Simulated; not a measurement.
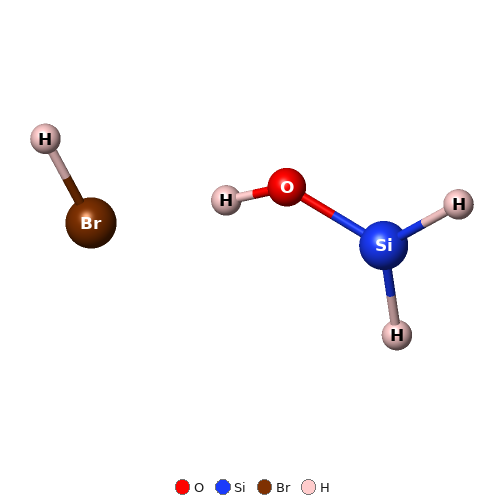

The species has charge +1 and is a spin singlet. The geometry was computed by an optimisation with PBE0-D4/def2-TZVP. No frequency run is at hand to confirm it as a minimum. Level of theory: RKS PBE0-D4/def2-TZVPP.

Question: Estimate the HOMO energy (Kohn–Sham orbital).

Answer: −12.99 eV.

Question: Give the dispersion correction at this level.

Answer: −7.7 kJ/mol.

Question: What is the LUMO energy (Kohn–Sham orbital)?

Answer: −8.30 eV.

Time and hardware: the PBE0-D4/def2-TZVPP run behind this (7 atoms in its input) took 2.9 s of wall time on 2 threads of Arm Neoverse V1. The host was shared, so the time is rough. The program was a development build.
